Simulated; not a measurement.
**CH5NSiTe: energies of removing a hydrogen in Python**

Aim: energies of removing a hydrogen, for CH5NSiTe, run from a script. SMILES: N=C([SiH3])[TeH].

Computed with the Python package of the program. Level of theory: B3LYP/def2-SVP.

### 1 Starting point

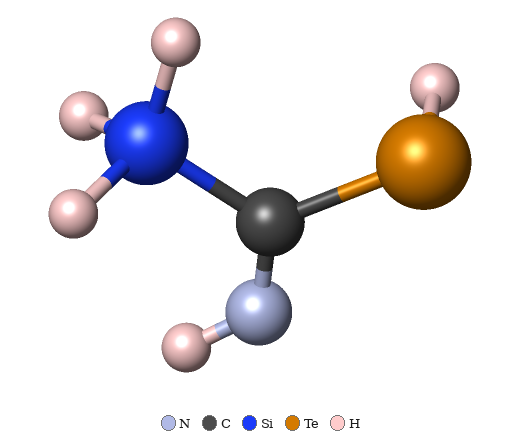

The starting structure, viewed from a chosen angle; nitrogen light blue, carbon dark grey, silicon blue, tellurium orange, hydrogen pink.

No structure file is read: the coordinates are typed or built in the script.

### 2 The script

Contents of bde_ch5nsite.py:

```python
'''Cost of removing each kind of hydrogen from CH5NSiTe, fragments frozen.'''

import dft


def single_point(molecule, charge=0, unpaired=0):
    calc = (
        molecule.calculation()
        .basis(gaussian='def2-SVP')
        .functional('B3LYP')
    )
    if charge:
        calc = calc.charge(charge)
    if unpaired:
        calc = calc.spin('collinear', total=unpaired)
    return calc.run().report['free_energy_ev']

GEOMETRY = '''
N    -0.18660    1.44730   -0.91260
C    -0.23970    0.64380    0.03990
Si    0.82400   -0.84280   -0.01010
Te   -1.43680    0.96960    1.69760
H     0.37460    1.36240   -1.76550
H     0.52550   -1.64620   -1.17370
H     0.68070   -1.63620    1.22870
H     2.30010   -0.40040   -0.08190
H    -2.75330    0.05610    0.96050
'''

def without(molecule, index):
    rest = dft.Crystal.molecule()
    for i, site in enumerate(molecule.cartesian_sites):
        if i != index:
            rest = rest.atom(site.symbol, site.position_ang)
    return rest

molecule = dft.Crystal.molecule()
for line in GEOMETRY.strip().splitlines():
    symbol, *xyz = line.split()
    molecule = molecule.atom(symbol, [float(v) for v in xyz])

whole = single_point(molecule, 0)
hydrogen = single_point(dft.Crystal.molecule().atom('H', (0, 0, 0)), 0, 1)
print(f'E(molecule) = {whole:.5f} eV, E(H) = {hydrogen:.5f} eV')
for index in [4, 7, 8]:
    radical = single_point(without(molecule, index), 0, 1)
    print(f'H{index}: homolysis {(radical + hydrogen - whole):.3f} eV')
```

### 3 The input behind the calls

The engine receives this input (first run):

```yaml
crystal:
  periodic: [false, false, false]
  atoms:
    - { symbol: "N", position_ang: [-0.1866, 1.4473, -0.9126] }
    - { symbol: C, position_ang: [-0.2397, 0.6438, 0.0399] }
    - { symbol: Si, position_ang: [0.824, -0.8428, -0.0101] }
    - { symbol: Te, position_ang: [-1.4368, 0.9696, 1.6976] }
    - { symbol: H, position_ang: [0.3746, 1.3624, -1.7655] }
    - { symbol: H, position_ang: [0.5255, -1.6462, -1.1737] }
    - { symbol: H, position_ang: [0.6807, -1.6362, 1.2287] }
    - { symbol: H, position_ang: [2.3001, -0.4004, -0.0819] }
    - { symbol: H, position_ang: [-2.7533, 0.0561, 0.9605] }
basis:
  gaussian:
    orbitals: def2-SVP
hamiltonian:
  xc: b3lyp
```

### 4 The run

Launch:

```bash
$ python bde_ch5nsite.py
```

The log of the run:

```text
E(molecule) = -17775.72725 eV, E(H) = -13.63995 eV
H4: homolysis 3.331 eV
H7: homolysis 3.930 eV
H8: homolysis 2.712 eV
```

Run time: 20 s. Hardware: 1 thread of Intel Xeon Platinum 8488C (Sapphire Rapids), shared host; peak memory 0.34 GiB.

### 5 Inputs of later runs

The engine's inputs for some of the other runs:

Run 2, against run 1:

```diff
@@ -4,9 +4 @@
-    - { symbol: "N", position_ang: [-0.1866, 1.4473, -0.9126] }
-    - { symbol: C, position_ang: [-0.2397, 0.6438, 0.0399] }
-    - { symbol: Si, position_ang: [0.824, -0.8428, -0.0101] }
-    - { symbol: Te, position_ang: [-1.4368, 0.9696, 1.6976] }
-    - { symbol: H, position_ang: [0.3746, 1.3624, -1.7655] }
-    - { symbol: H, position_ang: [0.5255, -1.6462, -1.1737] }
-    - { symbol: H, position_ang: [0.6807, -1.6362, 1.2287] }
-    - { symbol: H, position_ang: [2.3001, -0.4004, -0.0819] }
-    - { symbol: H, position_ang: [-2.7533, 0.0561, 0.9605] }
+    - { symbol: H, position_ang: [0.0, 0.0, 0.0] }
@@ -17,0 +10,3 @@
+magnetization:
+  spin_polarized: true
+  initial_magnetization: 1.0
```

Run 3, against run 1:

```diff
@@ -8 +7,0 @@
-    - { symbol: H, position_ang: [0.3746, 1.3624, -1.7655] }
@@ -17,0 +17,3 @@
+magnetization:
+  spin_polarized: true
+  initial_magnetization: 1.0
```

Run 5, against run 1:

```diff
@@ -12 +11,0 @@
-    - { symbol: H, position_ang: [-2.7533, 0.0561, 0.9605] }
@@ -17,0 +17,3 @@
+magnetization:
+  spin_polarized: true
+  initial_magnetization: 1.0
```

### 6 What the script built

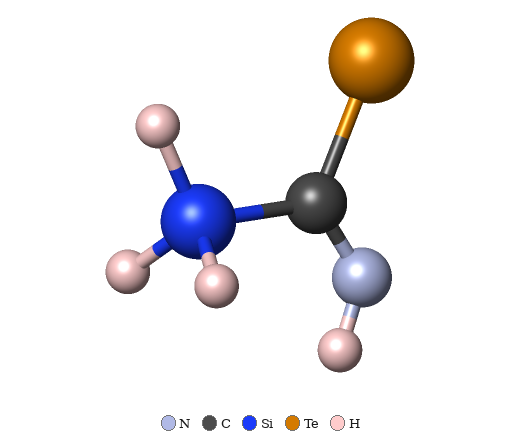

The system of run 5 as the script built it (8 atoms; nitrogen light blue, carbon dark grey, silicon blue, tellurium orange, hydrogen pink).

Lines on the test bed's own set-up are left out of the output.

### 7 The runs side by side

The 5 runs, in the order started:

| run | system | unpaired or total moment | energy (eV) | <S²> | SCF cycles | CPU time (s) |
| --- | --- | --- | --- | --- | --- | --- |
| 1 | CH5NSiTe | not set | -17775.7273 | 0.00 | 19 | 2.3 |
| 2 | H | 1 | -13.6399 | 0.75 | 6 | 0.03 |
| 3 | CH4NSiTe | 1 | -17758.7564 | 0.76 | 23 | 3.7 |
| 4 | CH4NSiTe | 1 | -17758.1573 | 0.76 | 26 | 3.9 |
| 5 | CH4NSiTe | 1 | -17759.3756 | 0.75 | 69 | 9.6 |

Totals carry meaning only in balanced differences at one level of theory.

### 8 Summary of results

| quantity | value |
| --- | --- |
| weakest bond to hydrogen among those tried (homolysis) | H8 (counted from 0), 2.712 eV |
| runs compared | 5 |

What this shows: Atoms are numbered as in the script, from 0. The fragments aren't relaxed and zero-point energy is left out, so these aren't bond dissociation enthalpies. All 5 runs converged, in 6 to 69 cycles. What to keep in mind:
- The geometry is a force-field or estimated start, not a minimum of this method, and the basis set is short of its limit. All parts are taken at fixed geometry, without zero-point energy.
- def2 sets replace the cores of elements past krypton by effective core potentials.
- b3lyp holds the VWN-RPA fit, as in Gaussian; the form of ORCA and Turbomole is b3lyp5.
- The spin-orbit lowering of heavy atoms is left out.
